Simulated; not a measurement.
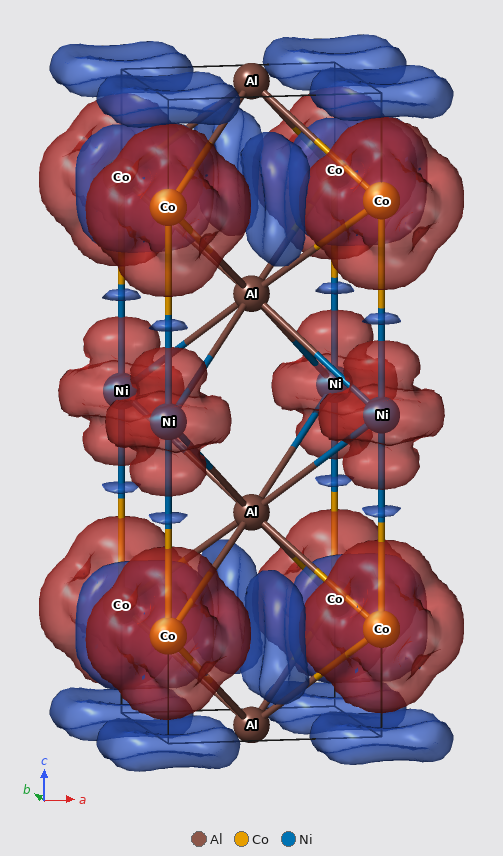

*Al3Co2Ni. Isosurfaces of the spin density at +0.004 (blue) and −0.004 e/Å³ (red), seen slightly off an axis. Sticks mark near contacts.*

Space group P4/mmm; a structure generated by program, which may or may not match a known phase; spin-polarised.

The calculation used an electronic-structure code, DFT PBE, scalar-relativistic, plane waves, PAW.

Core electrons are frozen (PAW), and the valence fields are smoothed inside the atomic spheres.

Q: Where is the spin, and how is it ordered?

A: The largest spin moments sit on Co: −0.3 μB (×2) in one cell of 6 atoms, with smaller moments on other sites: Ni (up to −0.07 μB): parallel main moments (a ferromagnetic arrangement) in this solution. The cell of the calculation (6 atoms) carries 0.7 μB of net spin moment.

Timing: the PBE cell relaxation behind this (6 atoms in its input) took 7.5 min (wall time) on one thread of AMD EPYC (Zen 3), with a peak memory of 0.83 GiB. The host was shared, so the time is rough. The program was a development build.
